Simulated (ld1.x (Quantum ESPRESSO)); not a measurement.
## Pseudopotential generation for Tl

Thallium (Tl, Z = 81), core [Xe], reference valence 4f14 5d10 6s2 6p1, valence charge 27. Level asked for: TM potential, LDA (PZ), scalar-relativistic, made with ld1.x (Quantum ESPRESSO) 7.5.

Input:
```
 &input
   title='Tl', zed=81., rel=1, dft='PZ', iswitch=3,
   config='[Xe] 4f14 5d10 6s2 6p1',
   nld=4, rlderiv=2.75, eminld=-10.0, emaxld=5.0, deld=0.04
 /
 &inputp
   pseudotype=2, tm=.true., lloc=-2, rcloc=2.15,
   nlcc=.false.,
   file_pseudopw='Tl.UPF', file_wfcaegen='ae.wfc', file_wfcncgen='nc.wfc', file_beta='beta', file_chi='chi'
 /
4
6S  1  0   2.00   0.00  1.85  1.85  0.0
6P  2  1   1.00   0.00  2.55  2.55  0.0
5D  3  2  10.00   0.00  1.25  1.25  0.0
4F  4  3  14.00   0.00  0.65  0.65  0.0
 &test
   configts(1)='4f14 5d10 6s2 6p1'
 /
```

Launched with:
```bash
ld1.x < Tl.in > Tl.out
```

Log:
```
     Program LD1 v.7.5
     --------------------------- All-electron run ----------------------------

     Tl
     scalar relativistic calculation

     atomic number is 81.00
     dft =PZ   lsd =0 sic =0 latt =0  beta=0.20 tr2=1.0E-14
     Exchange-correlation= PZ
                           (   1   1   0   0   0   0   0)
     mesh =1281 r(mesh) = 100.03807 a.u. xmin = -7.00 dx = 0.01250
     1 Ry =  13.60569312 eV, c = 137.03599908

     n l     nl                  e(Ry)          e(Ha)          e(eV)
     1 0     1S 1( 2.00)     -6289.3485     -3144.6743    -85570.9463
     2 0     2S 1( 2.00)     -1119.8997      -559.9499    -15237.0120
     2 1     2P 1( 6.00)      -963.4373      -481.7187    -13108.2324
     3 0     3S 1( 2.00)      -267.2846      -133.6423     -3636.5922
     3 1     3P 1( 6.00)      -222.2673      -111.1336     -3024.1004
     4 0     4S 1( 2.00)       -59.6014       -29.8007      -810.9177
     4 1     4P 1( 6.00)       -44.8436       -22.4218      -610.1276
     3 2     3D 1(10.00)      -175.5924       -87.7962     -2389.0561
     5 0     5S 1( 2.00)        -9.6503        -4.8251      -131.2983
     5 1     5P 1( 6.00)        -5.6047        -2.8024       -76.2563
     4 2     4D 1(10.00)       -27.5548       -13.7774      -374.9028
     4 3     4F 1(14.00)        -8.4090        -4.2045      -114.4105
     5 2     5D 1(10.00)        -1.1480        -0.5740       -15.6188
     6 0     6S 1( 2.00)        -0.7227        -0.3614        -9.8332
     6 1     6P 1( 1.00)        -0.1897        -0.0948        -2.5808

     final scf error:  5.6E-15 reached in  29 iterations

     Etot =  -40469.956488 Ry,  -20234.978244 Ha, -550621.808682 eV

     Ekin =   45586.962068 Ry,   22793.481034 Ha,  620242.216306 eV
     Encl = -100962.062992 Ry,  -50481.031496 Ha,-1373658.846130 eV
     Eh   =   15639.915205 Ry,    7819.957602 Ha,  212791.886748 eV
     Exc  =    -734.770769 Ry,    -367.385385 Ha,   -9997.065605 eV

     normalization and overlap integrals

     s(1S/1S) =  1.000000  <r> =   0.0163  <r2> =    0.0004  r(max) =   0.0100
     s(2S/2S) =  1.000000  <r> =   0.0688  <r2> =    0.0056  r(max) =   0.0582
     s(2P/2P) =  1.000000  <r> =   0.0624  <r2> =    0.0048  r(max) =   0.0482
     s(3S/3S) =  1.000000  <r> =   0.1777  <r2> =    0.0361  r(max) =   0.1642
     s(3P/3P) =  1.000000  <r> =   0.1794  <r2> =    0.0373  r(max) =   0.1642
     s(4S/4S) =  1.000000  <r> =   0.3919  <r2> =    0.1733  r(max) =   0.3699
     s(4P/4P) =  1.000000  <r> =   0.4179  <r2> =    0.1984  r(max) =   0.3889
     s(3D/3D) =  1.000000  <r> =   0.1625  <r2> =    0.0309  r(max) =   0.1327
     s(5S/5S) =  1.000000  <r> =   0.8759  <r2> =    0.8603  r(max) =   0.8030
     s(5P/5P) =  1.000000  <r> =   1.0067  <r2> =    1.1452  r(max) =   0.8986
     s(4D/4D) =  1.000000  <r> =   0.4400  <r2> =    0.2236  r(max) =   0.3938
     s(4F/4F) =  1.000000  <r> =   0.4677  <r2> =    0.2629  r(max) =   0.3563
     s(5D/5D) =  1.000000  <r> =   1.3924  <r2> =    2.2846  r(max) =   1.1113
     s(6S/6S) =  1.000000  <r> =   2.4716  <r2> =    6.9778  r(max) =   2.0762
     s(6P/6P) =  1.000000  <r> =   3.7715  <r2> =   16.7920  r(max) =   2.9097

     ------------------------ End of All-electron run ------------------------

     --------------------- Generating NC pseudopotential ---------------------

      Generating local potential from pseudized AE potential:
      Matching radius rcloc =   2.1500
      Enforcing V''(0)=0 (lloc=-2)

      Local pseudo, rcloc= 2.129 Estimated cut-off energy=     7.19 Ry

      Wfc   6S  rcut= 1.832  Using Troullier-Martins method

      Wfc   6P  rcut= 2.536  Using Troullier-Martins method

      Wfc   5D  rcut= 1.259  Using Troullier-Martins method

      Wfc   4F  rcut= 0.657  Using Troullier-Martins method

     ------------------- End of pseudopotential generation -------------------

     --------------------------- All-electron run ----------------------------

     Tl
     scalar relativistic calculation

     atomic number is 81.00
     dft =PZ   lsd =0 sic =0 latt =0  beta=0.20 tr2=1.0E-14
     Exchange-correlation= PZ
                           (   1   1   0   0   0   0   0)
     mesh =1281 r(mesh) = 100.03807 a.u. xmin = -7.00 dx = 0.01250
     1 Ry =  13.60569312 eV, c = 137.03599908

     n l     nl                  e(Ry)          e(Ha)          e(eV)
     1 0     1S 1( 2.00)     -6289.3485     -3144.6743    -85570.9463
     2 0     2S 1( 2.00)     -1119.8997      -559.9499    -15237.0120
     2 1     2P 1( 6.00)      -963.4373      -481.7187    -13108.2324
     3 0     3S 1( 2.00)      -267.2846      -133.6423     -3636.5922
     3 1     3P 1( 6.00)      -222.2673      -111.1336     -3024.1004
     4 0     4S 1( 2.00)       -59.6014       -29.8007      -810.9177
     4 1     4P 1( 6.00)       -44.8436       -22.4218      -610.1276
     3 2     3D 1(10.00)      -175.5924       -87.7962     -2389.0561
     5 0     5S 1( 2.00)        -9.6503        -4.8251      -131.2983
     5 1     5P 1( 6.00)        -5.6047        -2.8024       -76.2563
     4 2     4D 1(10.00)       -27.5548       -13.7774      -374.9028
     4 3     4F 1(14.00)        -8.4090        -4.2045      -114.4105
     5 2     5D 1(10.00)        -1.1480        -0.5740       -15.6188
     6 0     6S 1( 2.00)        -0.7227        -0.3614        -9.8332
     6 1     6P 1( 1.00)        -0.1897        -0.0948        -2.5808

     final scf error:  5.6E-15 reached in  29 iterations

     Etot =  -40469.956488 Ry,  -20234.978244 Ha, -550621.808682 eV

     Ekin =   45586.962068 Ry,   22793.481034 Ha,  620242.216306 eV
     Encl = -100962.062992 Ry,  -50481.031496 Ha,-1373658.846130 eV
     Eh   =   15639.915205 Ry,    7819.957602 Ha,  212791.886748 eV
     Exc  =    -734.770769 Ry,    -367.385385 Ha,   -9997.065605 eV

     normalization and overlap integrals

     s(1S/1S) =  1.000000  <r> =   0.0163  <r2> =    0.0004  r(max) =   0.0100
     s(2S/2S) =  1.000000  <r> =   0.0688  <r2> =    0.0056  r(max) =   0.0582
     s(2P/2P) =  1.000000  <r> =   0.0624  <r2> =    0.0048  r(max) =   0.0482
     s(3S/3S) =  1.000000  <r> =   0.1777  <r2> =    0.0361  r(max) =   0.1642
     s(3P/3P) =  1.000000  <r> =   0.1794  <r2> =    0.0373  r(max) =   0.1642
     s(4S/4S) =  1.000000  <r> =   0.3919  <r2> =    0.1733  r(max) =   0.3699
     s(4P/4P) =  1.000000  <r> =   0.4179  <r2> =    0.1984  r(max) =   0.3889
     s(3D/3D) =  1.000000  <r> =   0.1625  <r2> =    0.0309  r(max) =   0.1327
     s(5S/5S) =  1.000000  <r> =   0.8759  <r2> =    0.8603  r(max) =   0.8030
     s(5P/5P) =  1.000000  <r> =   1.0067  <r2> =    1.1452  r(max) =   0.8986
     s(4D/4D) =  1.000000  <r> =   0.4400  <r2> =    0.2236  r(max) =   0.3938
     s(4F/4F) =  1.000000  <r> =   0.4677  <r2> =    0.2629  r(max) =   0.3563
     s(5D/5D) =  1.000000  <r> =   1.3924  <r2> =    2.2846  r(max) =   1.1113
     s(6S/6S) =  1.000000  <r> =   2.4716  <r2> =    6.9778  r(max) =   2.0762
     s(6P/6P) =  1.000000  <r> =   3.7715  <r2> =   16.7920  r(max) =   2.9097

     ------------------------ End of All-electron run ------------------------

     Computing logarithmic derivative in   2.75060

 %%%%%%%%%%%%%%%%%%%%%%%%%%%%%%%%%%%%%%%%%%%%%%%%%%%%%%%%%%%%%%%%%%%%%%%%%%%%%%
     Error in routine run_pseudo (1):
     Errors in PS-KS equation
 %%%%%%%%%%%%%%%%%%%%%%%%%%%%%%%%%%%%%%%%%%%%%%%%%%%%%%%%%%%%%%%%%%%%%%%%%%%%%%

     stopping ...
```

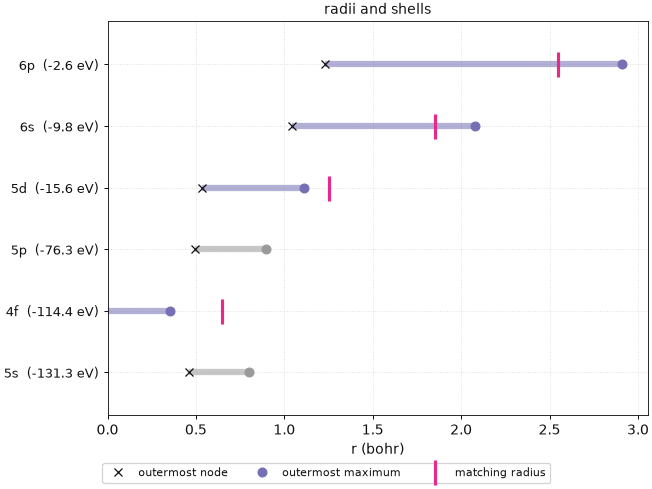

**Figure 1.** Outer shells of the all-electron reference atom: each bar runs from the outermost node (or the nucleus) to the outermost maximum of u(r); the tick is the radius chosen for the pseudo-wave. Shells without a tick have no pseudo-wave of their own. Levels, nodes and maxima are from ld1.x, scalar-relativistic.

- Radii against the shells: 4f: 0.65 bohr, outside the maximum; 5d: 1.25 bohr, outside the maximum; 6s: 1.85 bohr, between node and maximum; 6p: 2.55 bohr, between node and maximum.

What the run reported:

- outcome: ended with an error
- hardware: 1 CPU thread, shared host
- wall time: 0.52 s

What went wrong:

The generator stopped with the message “run_pseudo: Errors in PS-KS equation”. In words: the pseudo-atom solver did not find the valence states with the expected number of nodes, which is the usual sign of a ghost state.
